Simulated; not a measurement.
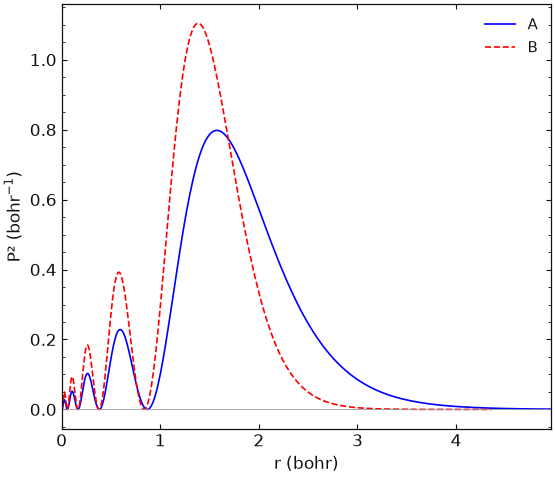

Two charge states of neptunium were computed: Np in [Rn] 5f4 6d1 7s1 7p1 (high spin); Np¹²⁺ in [Kr] 4d10 4f14 5s2 5p5 5d10 6s2 6p2 (high spin). Method: scalar-relativistic Kohn-Sham, r2SCAN, spin-polarised, spherical densities, finite nucleus; computed with the in-house radial solver.

The plot shows P² of the 6p up orbital in both runs (large components where relativistic).

Assign A and B.

Answer. A is Np in [Rn] 5f4 6d1 7s1 7p1 (high spin) (⟨r⟩ = 1.77 bohr, eigenvalue −26.8 eV); B is Np¹²⁺ in [Kr] 4d10 4f14 5s2 5p5 5d10 6s2 6p2 (high spin) (⟨r⟩ = 1.42 bohr, eigenvalue −182.3 eV). Fewer electrons screen less, so the orbital shrinks.

Time and hardware: of two timed runs behind this, the shorter needed 0.29 s of wall time and the longer 0.32 s, on one thread (processor not recorded).
